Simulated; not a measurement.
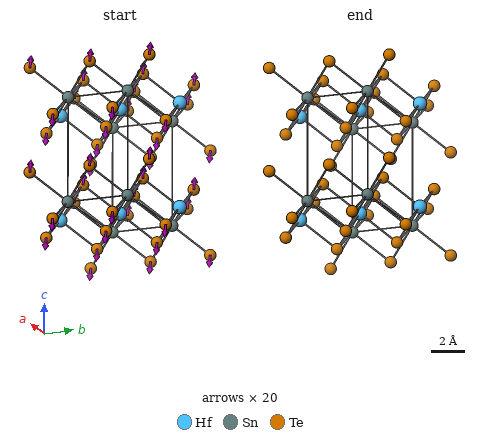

The structure of a crystal of HfSnTe$_{4}$ (a generated structure, set up in P2/m) before (left) and after (right) a relaxation, at one scale. The purple arrows give the displacements (the part carried along by the change of the cell is left out), 20 times their true length.

A ball-and-stick model of the cell of the calculation, seen from a free direction.

Theory: DFT PBE, scalar-relativistic, plane waves, PAW. Set-up: plane-wave cutoff 420 eV; k-point mesh 6 × 10 × 6; occupations gaussian; smearing width 0.1 eV; no spin polarisation; cell relaxed at fixed volume; force threshold 0.01 eV/Å; at most 30 steps.

Question: Describe what moved and what it gained.

Answer: The run was cut off at its time limit before the relaxation converged, so the last structure is only a point on the way. The largest moves relative to the cell, 0.045 Å, are those of Te atoms. Sn and Hf stay in place. The drawn cell changes at constant volume: a 7.273 → 7.336 Å (+0.9 %), b 3.929 → 3.949 Å (+0.5 %), c 6.642 → 6.552 Å (−1.4 %), β 90.2° → 89.8°. Some distances before and after: Hf–Te 2.861 → 2.888 Å, Sn–Te 3.026 → 3.052 Å, Sn–Te 2.941 → 2.966 Å. The space group stays P2/m (No. 10). Over 2 accepted moves (3 points after the start) the energy falls by 24.6 meV per cell of the calculation. Largest force component: 0.29 eV/Å at the start, 0.01 eV/Å at the end. The pressure goes from 2.63 to 1.41 GPa. The line search rejected the trial step at point 1 of the run.

Limits of the set-up: layers or molecules are held without a dispersion correction, so their spacing is unreliable.

Timing: the PBE fixed-volume relaxation behind this (6 atoms in its input) was stopped at its time limit after 2 min of wall time on 4 threads of Arm Neoverse V2, with a peak memory of 1.3 GiB. Launch command: `dft run input.yaml --threads 4 --pin off --max-ram 8192MiB --backend cpu --events-out ev --progress --plain --runs-dir out`. The host was shared with other jobs. The program was a development build.
